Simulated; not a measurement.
# WS2/WSe2 (heterobilayer): the gap up the ladder of methods, part 2 of 2

Wanted: a ladder of band gaps for WS2/WSe2 (heterobilayer), from density functionals to G0W0.

Density functionals, hybrids and G0W0, plane waves, PAW. Known limits of the many-body steps: finite bands, screening cutoff and k mesh; no spin-orbit coupling in G0W0.

So far. Step 4 (HSE06 on the 9×9×1 mesh): Over mesh and listed points the gap is 1.386 eV, direct, at k = (0.333, 0.333, 0.000). HSE06 against PBE: 1.386 − 0.979 = +0.407 eV, with the same mesh, files and cutoff, and both edges at the same k points. The program's warnings for this run: metallic iterate. Step 5 (G0W0@PBE, 9×9×1 mesh, 733 empty bands, screening to 90 …): Over 9 of 12 irreducible mesh points the G0W0 gap is 1.645 eV, direct, at k = (0.333, 0.333, 0.000).

In doubt: masses and optical values from hybrid runs of this build are listed as unsure (step 6), which bears on the screening that GW takes from such a start.

## 6. G0W0@HSE06, 9×9×1 mesh, 340 empty bands, screening to 54 eV

This step: G0W0 on HSE06, plane waves, PAW.

The input, input.yaml:

```yaml
crystal:
  lattice:
    - [3.2170112276, 0.0, 0.0]
    - [-1.6085056138, 2.7860134473, 0.0]
    - [0.0, 0.0, 42.2]
  atoms:
    - { symbol: W, position: [0.3333333333, 0.6666666667, 0.4241978295] }
    - { symbol: S, position: [0.6666666667, 0.3333333333, 0.4610241516] }
    - { symbol: S, position: [0.6666666667, 0.3333333333, 0.3873417109] }
    - { symbol: W, position: [0.6666666667, 0.3333333333, 0.5721357674] }
    - { symbol: Se, position: [0.3333333333, 0.6666666667, 0.6126582891] }
    - { symbol: Se, position: [0.3333333333, 0.6666666667, 0.5316346086] }
  periodic: [true, true, false]
kpoints:
  mp_grid: { grid: [9, 9, 1] }
hamiltonian:
  xc: hse06
  pseudopotentials: { kind: paw, paw: { folder: "./paw" } }
scf:
  occupations: { method: fixed }
gw:
  n_empty_bands: 340
  ecut_chi: 54
  qp_bands: [v2, c2]
  qp_kpoints: band_edges
  screening: { model: contour_deformation }
```

On the command line:

```
$ dft run input.yaml --threads 3 --pin off --max-ram 92160MiB --backend cuda --events-out ev --progress --plain --runs-dir out --devices 1 --max-vram 13GiB
```

Numbers of over 12 decimals in the logs are rounded to 6 here.

The log of the run:

```text
GPUs: using 1 of 1 available (devices: 1).
[...]
GPU FFT provider: cuFFT
GPU libraries: cuBLAS 13.8.2, cuFFT 12.4.0, cuSOLVER 12.3.4
Crystal: 6 atoms, lattice volume = 378.223 Å³
Basis set: ecut = 420 eV, 7521 PW (Γ)
Bands: 44, of which v1, the nominal top of the filled ones, is band 36 counted from 1 (35 counted from 0)
Symmetry: 6 space group operations
[...]
k-points: 12 of 81 (time reversal used)
[...]
1    37     -2.8183   -13.2111    -3.4689   -17.2120  0.7690    -2.2809    -2.2863  root
     1    38     -2.7188   -13.4942    -3.7317   -17.7869  0.7758    -2.1523    -2.1578  root
[...]
11    35     -6.1691   -18.5959     0.5750   -18.2550  0.7751    -5.9356    -5.9350  root
    11    36     -5.4108   -18.2360     0.6482   -17.8109  0.7762    -5.1882    -5.1876  root
    11    37     -4.0247   -15.6364    -3.0812   -19.3453  0.7748    -3.3914    -3.3970  root
    11    38     -2.9094   -15.5712    -3.3867   -19.5223  0.7717    -2.3400    -2.3449  root
[key lines of the parts left out:]
Free energy (F): -33524.030573 eV
Fermi energy:    -5.410751 eV
```

It took 3 min on 1 × NVIDIA H100 80GB HBM3 (shared by 6 runs) with 3 threads of AMD EPYC 7R13 (Zen 3), shared host; peak memory 3.2 GiB.

This step gave:

```
bands summed                                    : 376
plane waves in the screening matrix             : 297
G0W0 gap over the corrected points              : 1.791 eV
k of the valence top                            : 0.3333, 0.3333, 0
k of the conduction bottom                      : 0.3333, 0.3333, 0
starting gap on the mesh                        : 1.386 eV
Z at the valence top                            : 0.7762
Z at the conduction bottom                      : 0.7748
least direct G0W0 gap over the corrected points : 1.791 eV
```

Over 7 of 12 irreducible mesh points the G0W0 gap is 1.791 eV, direct, at k = (0.333, 0.333, 0.000). The HSE06 gap of this run on the mesh is 1.386 eV. The two states that bound the G0W0 gap lie that far apart at the start, so the correction of the gap is 1.791 − 1.386 = +0.405 eV. G0W0@HSE06 against G0W0@PBE with 769 bands: 1.791 − 1.645 = +0.146 eV. The runs also differ in empty bands (733 and 340) and screening cutoff (eV) (90.0 and 54), so how much of this comes from the start alone is not known. The program's warnings for this run: metallic iterate.

## 7. The ladder

Each gap is the least one over the points named; times are wall times on shared hosts, not benchmarks. A G0W0 time includes the run's own self-consistent start. Runs with listed points see these and the mesh alone, so an edge that moves elsewhere is missed. Rows marked * are further runs, not shown as steps, whose inputs differ from the G0W0 step on the same start in the columns given; solver thresholds can differ too.

```
     level   mesh       files, cutoff  bands summed, screening                           points  gap (eV)            valence top      conduction bottom  least direct gap (eV)     time
       PBE  9×9×1  soft_1 PAW, 420 eV                        -                    mesh and path     0.979  (0.333, 0.333, 0.000)  (0.333, 0.333, 0.000)                  0.979     16 s
   PBE+SOC  9×9×1  soft_1 PAW, 420 eV                        -           mesh and listed points     0.736  (0.333, 0.333, 0.000)  (0.333, 0.333, 0.000)                  0.736     22 s
     HSE06  9×9×1  soft_1 PAW, 420 eV                        -           mesh and listed points     1.386  (0.333, 0.333, 0.000)  (0.333, 0.333, 0.000)                  1.386     87 s
 G0W0@PBE*  9×9×1  soft_1 PAW, 420 eV               339, 50 eV  9 of 12 irreducible mesh points     1.661  (0.333, 0.333, 0.000)  (0.333, 0.333, 0.000)                  1.661     68 s
  G0W0@PBE  9×9×1  soft_1 PAW, 420 eV               769, 90 eV  9 of 12 irreducible mesh points     1.645  (0.333, 0.333, 0.000)  (0.333, 0.333, 0.000)                  1.645  2.3 min
G0W0@HSE06  9×9×1  soft_1 PAW, 420 eV               376, 54 eV  7 of 12 irreducible mesh points     1.791  (0.333, 0.333, 0.000)  (0.333, 0.333, 0.000)                  1.791    3 min
```

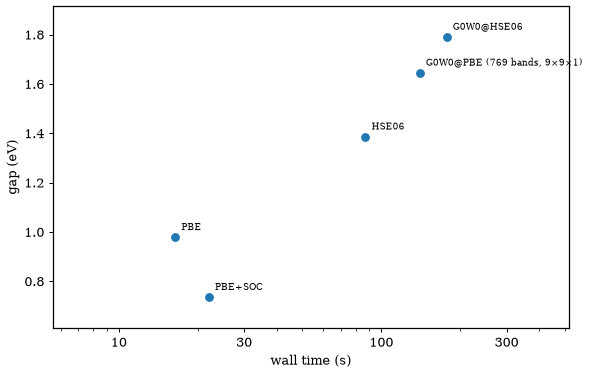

Gap against wall time for the runs shown as steps.

## 8. Summary of results

* PBE, over mesh and path: 0.979 eV
* PBE+SOC, over mesh and listed points: 0.736 eV
* HSE06, over mesh and listed points: 1.386 eV
* G0W0@PBE (769 bands, 9×9×1), over 9 of 12 irreducible mesh points: 1.645 eV
* G0W0@HSE06, over 7 of 12 irreducible mesh points: 1.791 eV
* known limits: finite bands, screening cutoff and k mesh; no spin-orbit coupling in G0W0

In words: The rows run from 0.736 eV (PBE+SOC) to 1.791 eV (G0W0@HSE06). They differ in bands and screening cutoff of G0W0 and the points over which the gap was sought as well as in level, so only pairs that share these are like for like. PBE+SOC against PBE: 0.736 − 0.979 = −0.243 eV, with the same mesh, set of files (read in its fully relativistic form for the spin-orbit run) and cutoff, and both edges at the same k points. The spin-orbit run sees mesh and listed points alone, so its gap is an upper bound: the coupling can move an edge off these points, the more so as this crystal has no centre of inversion, and the change over the zone, its sign included where it is small, is not known. HSE06 against PBE: 1.386 − 0.979 = +0.407 eV, with the same mesh, files and cutoff, and both edges at the same k points. G0W0@PBE (769 bands, 9×9×1) moves the gap of its own start on the mesh by 1.645 − 0.979 = +0.666 eV, between the same two levels. Both edges that PBE shows over mesh and path lie at k points where levels were corrected. Levels at other points were not corrected, so a lower G0W0 gap elsewhere in the zone is not ruled out. G0W0@HSE06 moves the gap of its own start on the mesh by 1.791 − 1.386 = +0.405 eV, between the same two levels. Both edges that HSE06 shows over mesh and listed points lie at k points where levels were corrected. Levels at other points were not corrected, so a lower G0W0 gap elsewhere in the zone is not ruled out. What spin-orbit coupling does to the G0W0 levels was not computed, so no sum with the G0W0 gap is formed. For G0W0@PBE: from 339 bands and 50 eV to 769 bands and 90 eV the gap moves by 1.645 − 1.661 = −0.016 eV; bands and screening cutoff rise together, so their parts are not told apart. Two runs can't test a law of convergence, so the limit is not known. The other G0W0 rows are shown at one basis each (376 bands), so their distance from the limit is not known here. For G0W0@HSE06: the program's warnings for this run: metallic iterate. The G0W0 runs are scalar-relativistic. No pair of G0W0 runs that differ in the mesh alone is shown (9×9×1 is a supercell whose nearest images lie 29 Å apart), so the error from the mesh is not known here. G0W0 is shown with one set of atomic data (soft_1 PAW), so the error from the files is not known here.

[Paths, hosts, dates, memory and timing lines, banners, echoed tables and standing remarks are left out of the program output.]

[Logs are printed without paths, hosts, clocks, repeated set-up lines and the standing remarks that a program may print on its own settings, such as how far it seeks lower states.]

[Runs of the session that timed out or met a known fault of the program may be left out.]

[Cells called generated may have been cut or substituted from an entry of the Crystallography Open Database or the Materials Project.]

[Hosts, paths, dates, database ids (printed as entryN), source tags and the programs' standing remarks are cut or masked in the printed files.]
